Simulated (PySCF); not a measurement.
C₇H₁₂N₂Si (SMILES C#CC[C@H](CCC#N)N[SiH3])

```xyz
22

C     0.6679    3.5304    0.2088
C    -0.0126    2.6260   -0.1799
C    -0.8130    1.5106   -0.6371
C    -0.2181    0.1599   -0.1897
C     1.1594   -0.0609   -0.8275
C     1.8276   -1.3169   -0.2568
C     2.1539   -1.1400    1.1344
N     2.4113   -0.9878    2.2378
N    -1.0920   -0.9401   -0.5127
Si   -2.2759   -1.5841    0.5560
H     1.2553    4.3300    0.5486
H    -0.8820    1.5357   -1.7299
H    -1.8230    1.5986   -0.2271
H    -0.1002    0.1775    0.8991
H     1.7850    0.8149   -0.6444
H     1.0422   -0.1815   -1.9081
H     1.1399   -2.1635   -0.3426
H     2.7476   -1.5464   -0.8013
H    -1.2570   -1.0022   -1.5074
H    -1.5704   -1.8551    1.8056
H    -2.7359   -2.7882   -0.1327
H    -3.4206   -0.6977    0.8220
```

Geometry: GFN2-xTB.

All numbers below come from PBE0/pcSseg-1, SCF density, gas phase, non-relativistic in PySCF.

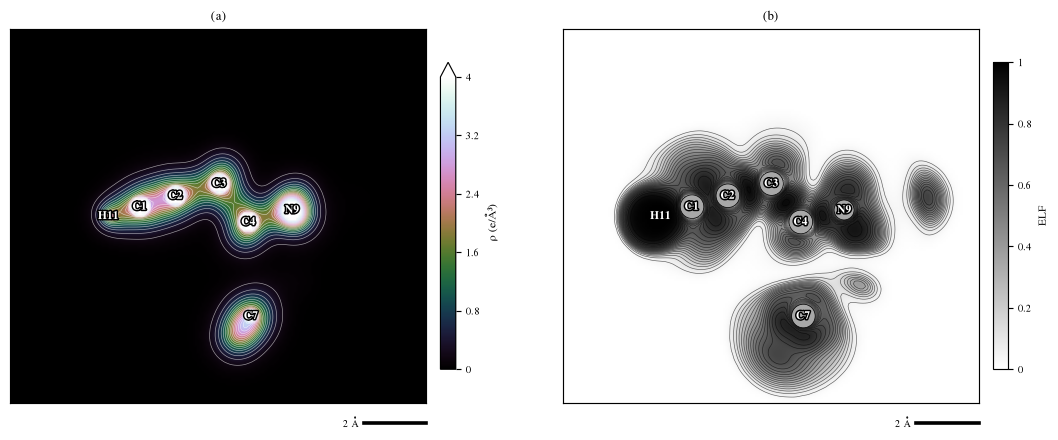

Figure 1. (a) electron density; (b) ELF on the plane of atoms C2, C3 and C4. Grey discs cover the atomic cores in the ELF map.

What does the map show?

The section cuts through C, N and H sites.
C–C (1.20 Å): the density is about 2.8 e/Å³ at the midpoint; the ELF peaks at about 0.85 between the atoms; a multiple bond.
C–H (1.05 Å): ρ at the midpoint is about 2.1 e/Å³; the ELF climbs to about 1 towards the hydrogen, as it does in any bond to H: a covalent bond by its length.
The ELF also peaks beside N9, away from the bonds: lone-pair regions.

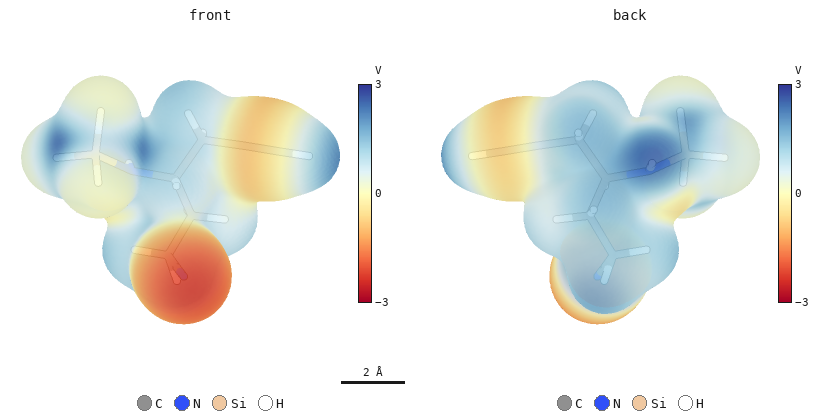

Figure 2. The molecular electrostatic potential painted on the density surface at 0.004 e/bohr³, seen from the front and from behind; red is negative and blue positive.

Where is the surface potential most negative and most positive?

The most negative region (about −2.2 V) lies over N8, the most positive (about +2.4 V) over Si10 and H19. N8 is a likely acceptor of a hydrogen bond.

The PBE0/pcSseg-1 NMR shielding run behind this (22 atoms in its input) needed 2.1 min of wall time on one thread of Arm Neoverse N1, with a peak memory of 1.1 GiB. The host was shared with other jobs, which can slow a run.
